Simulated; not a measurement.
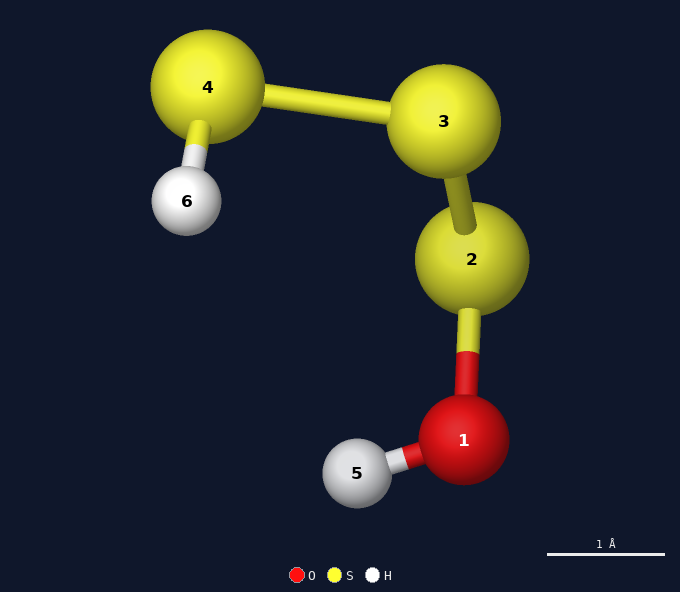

Numbered structure. The geometry was computed by an optimisation with PBE0-D4/def2-TZVP. No frequency run is at hand to confirm it as a minimum.

Give the bond lengths.

```tsv
bond	length (Å)	order
O1–S2	1.651	single
O1–H5	0.965	single
S2–S3	1.998	single
S3–S4	2.072	single
S4–H6	1.345	single
```

Cost: the PBE0-D4/def2-TZVP relaxation behind this (6 atoms in its input) took 22 s (wall time) on 2 threads of Arm Neoverse V2. The host was shared, so the time is rough. The program was a development build.
